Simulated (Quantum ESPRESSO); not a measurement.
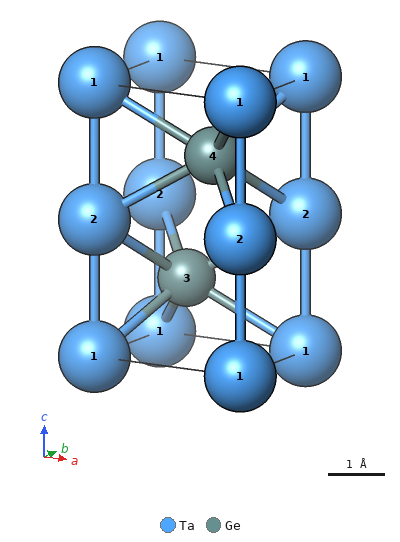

The structure (ball-and-stick view of the cell of the calculation, seen slightly off an axis; atoms are numbered from 1 in the order of the input). An atom can appear more than once, as a periodic image.

## Relaxation of cell and atoms, with input and output: TaGe

The run: relaxation of cell and atoms of TaGe (P6₃/mmc, 4 atoms in the cell). Method and program: Kohn-Sham DFT of a periodic cell, WC, GBRV 1.5 LDA, no spin polarisation (Quantum ESPRESSO 7.5).

The structure was made by swapping elements on the sites of another compound; it need not be a known phase.

Output
```
Step          Energy          fmax
BFGS:    0    -9682.688922        6.785492
BFGS:    1    -9683.340524        5.478784
BFGS:    2    -9684.204133        2.876614
BFGS:    3    -9684.551761        1.115817
BFGS:    4    -9684.611911        1.187538
BFGS:    5    -9684.733408        1.092914
BFGS:    6    -9684.849118        0.743898
BFGS:    7    -9684.923751        0.283473
BFGS:    8    -9684.962509        0.437394
BFGS:    9    -9685.009434        1.134784
BFGS:   10    -9685.096937        1.704051
BFGS:   11    -9685.249114        1.635278
BFGS:   12    -9685.374371        1.598899
BFGS:   13    -9685.415558        1.045764
BFGS:   14    -9685.473967        0.891733
BFGS:   15    -9685.529912        0.319357
BFGS:   16    -9685.538331        0.058585
BFGS:   17    -9685.539058        0.010158
converged True
cell (A) [  3.04782   3.04782   8.19825  90.       90.      120.     ]
energy -9685.53905829 eV
forces (eV/A)
[[ 0.  0. -0.]
 [ 0.  0. -0.]
 [-0. -0. -0.]
 [-0. -0.  0.]]
stress (eV/A^3, Voigt)
[ 0.00061608  0.00061608 -0.00019649 -0.         -0.          0.        ]
Fermi level 17.0502 eV
```

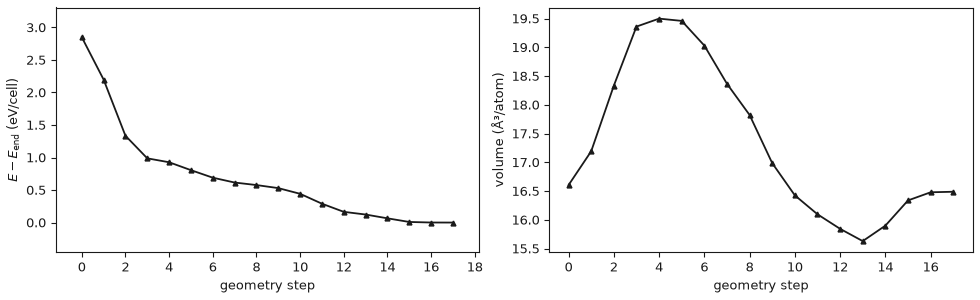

Progress of the relaxation, step by step (steps are counted from 0).

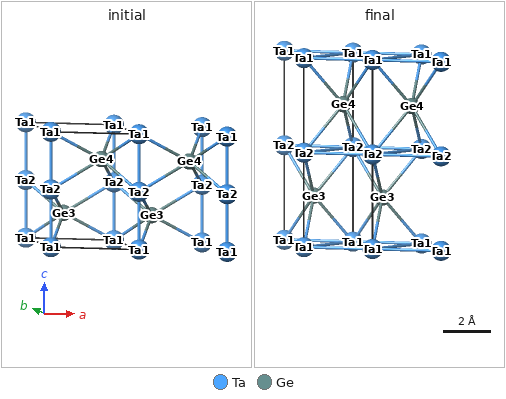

Before (left) and after (right) the relaxation, at one scale (ball-and-stick view of the cell of the calculation, repeated 2 × 1 × 1, seen slightly off an axis). No atom moves by more than 0.005 Å relative to the cell. The drawn cell changes as follows: a = b 3.915 → 3.048 Å (−22.2 %), c 5.003 → 8.198 Å (+63.9 %); the volume changes by −0.7 %. Among the contacts that change: Ta1–Ta2 2.501 → 4.099 Å, Ta1–Ta1 3.915 → 3.048 Å, Ta1–Ge3 2.583 → 2.701 Å. Among the angles that change: Ta1–Ge3–Ta2 57.9° → 98.7°, Ge3–Ta1–Ge3 98.5° → 68.7°, Ta1–Ge3–Ta1 98.5° → 68.7°. The space group stays P6_3/mmc (No. 194). The energy falls by 2.850 eV per cell of the calculation in 17 geometry steps. All forces vanish by symmetry, so only the cell relaxes. (Atoms are counted from 1 in the order of the input.)

This output came from the following input.

Input
```python
import numpy as np
from ase.calculators.espresso import Espresso, EspressoProfile
from ase import Atoms

atoms = Atoms(['Ta', 'Ta', 'Ge', 'Ge'],
              cell=[[3.91540489, 0.0, 0.0], [-1.95770245, 3.3908401, 0.0], [0.0, 0.0, 5.00271687]],
              scaled_positions=[[0.0, 0.0, 0.0], [0.0, 0.0, 0.5], [0.33333333, 0.66666667, 0.25], [0.66666667, 0.33333333, 0.75]],
              pbc=True)

input_data = {
    'control': {'calculation': 'scf', 'prefix': 'pwscf', 'outdir': './tmp', 'tprnfor': True, 'tstress': True, 'disk_io': 'low'},
    'system': {'ecutwfc': 45.0, 'ecutrho': 360.0, 'nbnd': 37, 'input_dft': 'wc', 'occupations': 'smearing', 'smearing': 'fd', 'degauss': 0.00999582},
    'electrons': {'conv_thr': 8e-10, 'electron_maxstep': 120, 'mixing_beta': 0.5},
}
pseudopotentials = {'Ta': 'ta_lda_v1.uspp.F.UPF', 'Ge': 'ge_lda_v1.4.uspp.F.UPF'}
profile = EspressoProfile(command='pw.x', pseudo_dir='pseudo')
dft = Espresso(profile=profile, input_data=input_data, pseudopotentials=pseudopotentials, kpts=(4, 4, 3), koffset=(0, 0, 0))
atoms.calc = dft

from ase.optimize import BFGS
from ase.filters import FrechetCellFilter
done = BFGS(FrechetCellFilter(atoms), trajectory='opt.traj').run(fmax=0.02, steps=30)
print('converged', done)
print('cell (A)', np.round(atoms.cell.cellpar(), 5))
print(f'energy {atoms.get_potential_energy():.8f} eV')
print('forces (eV/A)')
print(np.round(atoms.get_forces(), 6))
print('stress (eV/A^3, Voigt)')
print(np.round(atoms.get_stress(), 8))
print(f'Fermi level {dft.get_fermi_level():.4f} eV')
```

Launched with:
```bash
OMP_NUM_THREADS=1 python run.py
```

Key numbers

| quantity | value |
| --- | --- |
| outcome | converged |
| space group (tolerance 0.01 Å) | P6₃/mmc (194) |
| electrons treated | 54 |
| free energy | −9685.5399 eV |
| Fermi energy | 17.050 eV |
| gap on the k-point mesh | none (metallic) |
| pressure | −0.06 GPa |
| final volume | 65.95 Å³ |
| largest force (length of the vector) at the end | under 0.001 eV/Å |
| final cell | a = 3.048 Å, b = 3.048 Å, c = 8.198 Å, α = 90.00°, β = 90.00°, γ = 120.00° |
| hardware | 1 thread of Intel Xeon (Granite Rapids), 16 GiB of memory available, shared host |
| wall time | 6.7 min |
| peak memory | 0.44 GiB |

Remarks

Further notes kept with the run: potentials made for another functional; negative rho. Points of doubt noted for this run: coarse mesh; potentials made for another functional. Spin–orbit coupling is left out, which matters for Ta.
